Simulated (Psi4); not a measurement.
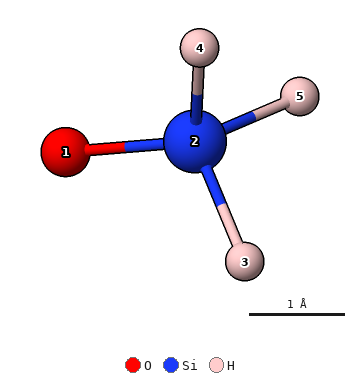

Fig. 1: The input geometry (ball-and-stick view, seen at a tilt; atoms are numbered from 1 in the order of the input). Bond lengths as drawn: H–Si 1.49 to 1.50 Å and O–Si 1.53 Å.

## Run report: SiH₃O, field calculation (part 1 of 2)

The run: field calculation of SiH₃O, multiplicity 2, SMILES [O][SiH3]. Method and program: MP2/CBS, UHF, in an applied electric field (Psi4 1.11).

The geometry comes from this level: GFN2-xTB.

### What the program printed
```
Psi4 1.11 release

    SCF Algorithm Type (re)set to DF.

   => Loading Basis Set <=

    Name: CC-PVTZ
    Role: ORBITAL
    Keyword: BASIS

         ---------------------------------------------------------
                                   SCF
                              UHF Reference
                        1 Threads,   1525 MiB Core
         ---------------------------------------------------------

  ==> Geometry <==

    Molecular point group: c1
    Full point group: C1

    Geometry (in Bohr), charge = 0, multiplicity = 2:

       Center              X                  Y                   Z               Mass
    ------------   -----------------  -----------------  -----------------  -----------------
         O           -2.677004930000     0.506163140000     1.304307870000    15.994914619570
         SI          -0.124438470000     0.014815450000     0.037548860000    27.976926534650
         H           -0.227995460000    -0.458069610000    -2.735359670000     1.007825032230
         H            1.296144250000    -2.190683910000     1.082680790000     1.007825032230
         H            1.733275700000     2.127756030000     0.310822150000     1.007825032230

  Running in c1 symmetry.

  Rotational constants: A =      3.02746  B =      0.37737  C =      0.37666 [cm^-1]
  Rotational constants: A =  90761.02833  B =  11313.24923  C =  11292.06652 [MHz]
  Nuclear repulsion =   59.232795291453463

  Charge       = 0
  Multiplicity = 2
  Electrons    = 25
  Nalpha       = 13
  Nbeta        = 12

  ==> Algorithm <==

  SCF Algorithm Type is DF.
  DIIS enabled.
  MOM disabled.
  Fractional occupation disabled.
  Guess Type is SAD.
  Energy threshold   = 1.00e-08
  Density threshold  = 1.00e-08
  Integral threshold = 1.00e-12

  ==> Primary Basis <==

  Basis Set: CC-PVTZ
    Blend: CC-PVTZ
    Number of shells: 40
    Number of basis functions: 106
    Number of Cartesian functions: 119
    Spherical Harmonics?: true
    Max angular momentum: 3

   => Loading Basis Set <=

    Name: (CC-PVTZ AUX)
    Role: JKFIT
    Keyword: DF_BASIS_SCF

  ==> Integral Setup <==

  DFHelper Memory: AOs need 0.027 GiB; user supplied 1.118 GiB.
  SCF_SUBTYPE=INCORE selected. In-core MEM_DF algorithm will be used.
  Using in-core AOs.

  ==> MemDFJK: Density-Fitted J/K Matrices <==

    J tasked:                   Yes
    K tasked:                   Yes
    wK tasked:                   No
    Memory [MiB]:              1144
    Algorithm:                 Core
    Schwarz Cutoff:           1E-12
    Mask sparsity (%):       0.0000
    Fitting Condition:        1E-10

   => Auxiliary Basis Set <=

  Basis Set: (CC-PVTZ AUX)
    Blend: CC-PVTZ-JKFIT
    Number of shells: 92
    Number of basis functions: 290
    Number of Cartesian functions: 346
    Spherical Harmonics?: true
    Max angular momentum: 4

  Perturbing V by -0.005000 mu(z).
  Minimum eigenvalue in the overlap matrix is 2.3436597970E-03.
  Reciprocal condition number of the overlap matrix is 4.5200091184E-04.
    Using symmetric orthogonalization.

  ==> Pre-Iterations <==

  SCF Guess: Superposition of Atomic Densities via on-the-fly atomic UHF (no occupation information).

   -------------------------
    Irrep   Nso     Nmo
   -------------------------
     A        106     106
   -------------------------
    Total     106     106
   -------------------------

  ==> Iterations <==

                           Total Energy        Delta E     RMS |[F,P]|

   @DF-UHF iter SAD:  -364.76344697333565   -3.64763e+02   0.00000e+00
   @DF-UHF iter   1:  -365.28215484077464   -5.18708e-01   5.43884e-03 DIIS/ADIIS
   @DF-UHF iter   2:  -365.33272664790263   -5.05718e-02   6.13250e-03 DIIS/ADIIS
   @DF-UHF iter   3:  -365.49487040450305   -1.62144e-01   1.12253e-03 DIIS/ADIIS
   @DF-UHF iter   4:  -365.52301700221972   -2.81466e-02   7.35639e-04 DIIS/ADIIS
   @DF-UHF iter   5:  -365.54118017944268   -1.81632e-02   2.61379e-04 DIIS/ADIIS
   @DF-UHF iter   6:  -365.54343458335256   -2.25440e-03   1.72132e-04 DIIS/ADIIS
   @DF-UHF iter   7:  -365.54417708052779   -7.42497e-04   5.73929e-05 DIIS
   @DF-UHF iter   8:  -365.54426211949539   -8.50390e-05   1.61771e-05 DIIS
   @DF-UHF iter   9:  -365.54427014563362   -8.02614e-06   4.97862e-06 DIIS
   @DF-UHF iter  10:  -365.54427073903287   -5.93399e-07   1.95385e-06 DIIS
   @DF-UHF iter  11:  -365.54427080587385   -6.68410e-08   8.32043e-07 DIIS
   @DF-UHF iter  12:  -365.54427082343733   -1.75635e-08   6.25304e-07 DIIS
   @DF-UHF iter  13:  -365.54427083577627   -1.23389e-08   4.81253e-07 DIIS
   @DF-UHF iter  14:  -365.54427085492830   -1.91520e-08   2.74084e-07 DIIS
   @DF-UHF iter  15:  -365.54427086220545   -7.27715e-09   7.42055e-08 DIIS
   @DF-UHF iter  16:  -365.54427086252286   -3.17414e-10   3.57488e-08 DIIS
   @DF-UHF iter  17:  -365.54427086257573   -5.28644e-11   2.58704e-08 DIIS
   @DF-UHF iter  18:  -365.54427086260802   -3.22871e-11   2.45819e-08 DIIS
   @DF-UHF iter  19:  -365.54427086263621   -2.81943e-11   2.44041e-08 DIIS
   @DF-UHF iter  20:  -365.54427086267998   -4.37694e-11   2.43049e-08 DIIS
   @DF-UHF iter  21:  -365.54427086280066   -1.20679e-10   2.40936e-08 DIIS
   @DF-UHF iter  22:  -365.54427086381531   -1.01466e-09   2.22518e-08 DIIS
   @DF-UHF iter  23:  -365.54427086733136   -3.51605e-09   1.39209e-08 DIIS
   @DF-UHF iter  24:  -365.54427086877098   -1.43962e-09   7.29599e-09 DIIS
  Energy and wave function converged.

  ==> Post-Iterations <==

   @Spin Contamination Metric:   8.687000249E-03
   @S^2 Expected:                7.500000000E-01
   @S^2 Observed:                7.586870002E-01
   @S   Expected:                5.000000000E-01
   @S   Observed:                5.000000000E-01

    Orbital Energies [Eh]
    ---------------------

    Alpha Occupied:

       1A    -68.795678     2A    -20.638942     3A     -6.146885
       4A     -4.254713     5A     -4.252505     6A     -4.252182
       7A     -1.420288     8A     -0.742586     9A     -0.701573
      10A     -0.618438    11A     -0.615656    12A     -0.479263
      13A     -0.470112

    Alpha Virtual:

      14A      0.132792    15A      0.171906    16A      0.185158
      17A      0.189373    18A      0.296324    19A      0.302103
      20A      0.330738    21A      0.368712    22A      0.370463
      23A      0.424681    24A      0.435235    25A      0.447679
      26A      0.551715    27A      0.675618    28A      0.688140
      29A      0.701162    30A      0.823352    31A      0.835932
      32A      0.856716    33A      0.858185    34A      0.972515
      35A      0.975714    36A      1.077207    37A      1.086412
      38A      1.107287    39A      1.171055    40A      1.173659
      41A      1.232180    42A      1.234310    43A      1.265092
      44A      1.371250    45A      1.457690    46A      1.475225
      47A      1.486700    48A      1.509646    49A      1.563823
      50A      1.581114    51A      1.618671    52A      1.786224
      53A      1.786975    54A      1.890909    55A      1.928271
      56A      1.929981    57A      2.332318    58A      2.370986
      59A      2.478011    60A      2.664112    61A      2.667943
      62A      2.765122    63A      3.059223    64A      3.071709
      65A      3.081360    66A      3.442454    67A      3.497354
      68A      3.499672    69A      3.623678    70A      3.626792
      71A      3.738691    72A      3.846854    73A      3.861347
      74A      3.871244    75A      3.922899    76A      3.941362
      77A      3.978816    78A      4.002678    79A      4.146815
      80A      4.158767    81A      4.161367    82A      4.268565
      83A      4.315822    84A      4.349034    85A      4.364383
      86A      4.369216    87A      4.393817    88A      4.545024
      89A      4.564675    90A      4.911525    91A      4.927319
      92A      4.985507    93A      5.450754    94A      5.494053
      95A      5.617083    96A      5.623067    97A      5.636904
      98A      5.691329    99A      5.744511   100A      6.093714
     101A      6.746245   102A      6.750745   103A      7.081857
     104A      7.144185   105A      7.269556   106A      9.385174

    Beta Occupied:

       1A    -68.796552     2A    -20.602946     3A     -6.148076
       4A     -4.256107     5A     -4.254198     6A     -4.252969
       7A     -1.269172     8A     -0.720695     9A     -0.586825
      10A     -0.582335    11A     -0.483302    12A     -0.457652

    Beta Virtual:

      13A      0.019141    14A      0.136290    15A      0.185680
      16A      0.192138    17A      0.207205    18A      0.296393
      19A      0.303256    20A      0.335728    21A      0.369855
      22A      0.388273    23A      0.427407    24A      0.447199
      25A      0.463135    26A      0.557490    27A      0.685119
      28A      0.695475    29A      0.705068    30A      0.843775
      31A      0.858824    32A      0.869074    33A      0.921526
      34A      0.977780    35A      0.983610    36A      1.086827
      37A      1.094446    38A      1.112015    39A      1.173792
      40A      1.182264    41A      1.239917    42A      1.241907
      43A      1.270279    44A      1.393317    45A      1.484596
      46A      1.487429    47A      1.497750    48A      1.509551
      49A      1.580132    50A      1.583593    51A      1.621768
      52A      1.790945    53A      1.795381    54A      1.911306
      55A      1.977644    56A      1.980966    57A      2.377727
      58A      2.387566    59A      2.497439    60A      2.665869
      61A      2.672323    62A      2.770186    63A      3.062529
      64A      3.077269    65A      3.082364    66A      3.444630
      67A      3.500752    68A      3.501284    69A      3.627958
      70A      3.629858    71A      3.740856    72A      3.852152
      73A      3.865110    74A      3.875157    75A      3.925110
      76A      3.944667    77A      3.999571    78A      4.008012
      79A      4.160942    80A      4.166878    81A      4.178686
      82A      4.329342    83A      4.340204    84A      4.353209
      85A      4.370018    86A      4.371908    87A      4.398178
      88A      4.561857    89A      4.569410    90A      4.914686
      91A      4.928258    92A      5.004933    93A      5.500003
      94A      5.550932    95A      5.661017    96A      5.663083
      97A      5.685874    98A      5.699408    99A      5.759307
     100A      6.104438   101A      6.833638   102A      6.836812
     103A      7.158357   104A      7.160216   105A      7.296660
     106A      9.425439

    Final Occupation by Irrep:
              A
    DOCC [    12 ]
    SOCC [     1 ]
    NA   [    13 ]
    NB   [    12 ]

  @DF-UHF Final Energy:  -365.54427086877098

   => Energetics <=

    Nuclear Repulsion Energy =             59.2327952914534634
    One-Electron Energy =                -623.7544799246163620
    Two-Electron Energy =                 198.9774137643918550
    Total Energy =                       -365.5442708687710365

  UHF NO Occupations:
  HONO-2 :   11  A 1.9983638
  HONO-1 :   12  A 1.9983244
  HONO-0 :   13  A 1.0000000
  LUNO+0 :   14  A 0.0016756
  LUNO+1 :   15  A 0.0016362
  LUNO+2 :   16  A 0.0005415
  LUNO+3 :   17  A 0.0003218

Computation Completed

Properties will be evaluated at   0.000000,   0.000000,   0.000000 [a0]

Properties computed using the SCF density matrix

 Multipole Moments:

 ------------------------------------------------------------------------------------
     Multipole            Electronic (a.u.)      Nuclear  (a.u.)        Total (a.u.)
 ------------------------------------------------------------------------------------

 L = 1.  Multiply by 2.5417464519 to convert [e a0] to [Debye]
 Dipole X            :         20.5390152          -20.3567535            0.1822617
 Dipole Y            :         -3.7726527            3.7357239           -0.0369288
 Dipole Z            :         -9.5413883            9.6182903            0.0769020
 Magnitude           :                                                    0.2012386

 ------------------------------------------------------------------------------------

	total time  =          3 seconds =       0.05 minutes

  //>>>>>>>>>>>>>>>>>>>>>>>>>>>>>>>>>>>//
  //               DFMP2               //
  //<<<<<<<<<<<<<<<<<<<<<<<<<<<<<<<<<<<//

   => Loading Basis Set <=

    Name: (CC-PVTZ AUX)
    Role: RIFIT
    Keyword: DF_BASIS_MP2

	 --------------------------------------------------------
	                          DF-MP2
	      2nd-Order Density-Fitted Moller-Plesset Theory
	              UMP2 Wavefunction,   1 Threads

	 --------------------------------------------------------

	 --------------------------------------------------------
	                 NBF =   106, NAUX =   293
	 --------------------------------------------------------
	   CLASS    FOCC     OCC    AOCC    AVIR     VIR    FVIR
	   ALPHA       6      13       7      93      93       0
	    BETA       6      12       6      94      94       0
	 --------------------------------------------------------

	-----------------------------------------------------------
	 ==================> DF-MP2 Energies <====================
	-----------------------------------------------------------
	 Reference Energy          =    -365.5442708687709796 [Eh]
	 Singles Energy            =      -0.0000000000000000 [Eh]
	 Same-Spin Energy          =      -0.0626842724897856 [Eh]
	 Opposite-Spin Energy      =      -0.2511668476818105 [Eh]
	 Correlation Energy        =      -0.3138511201715961 [Eh]
	 Total Energy              =    -365.8581219889425711 [Eh]
	-----------------------------------------------------------
	 ================> DF-SCS-MP2 Energies <==================
	-----------------------------------------------------------
	 SCS Same-Spin Scale       =       0.3333333333333333 [-]
	 SCS Opposite-Spin Scale   =       1.2000000000000000 [-]
	 SCS Same-Spin Energy      =      -0.0208947574965952 [Eh]
	 SCS Opposite-Spin Energy  =      -0.3014002172181726 [Eh]
	 SCS Correlation Energy    =      -0.3222949747147678 [Eh]
	 SCS Total Energy          =    -365.8665658434857733 [Eh]
	-----------------------------------------------------------

	total time  =          0 seconds =       0.00 minutes

    Psi4 run time: 0:00:03.52
```

The Psi4 run behind this (5 atoms in its input) took 9.6 s of wall time on one thread of AMD EPYC 7R43 (Zen 3). The host was shared with other jobs, which can slow a run.
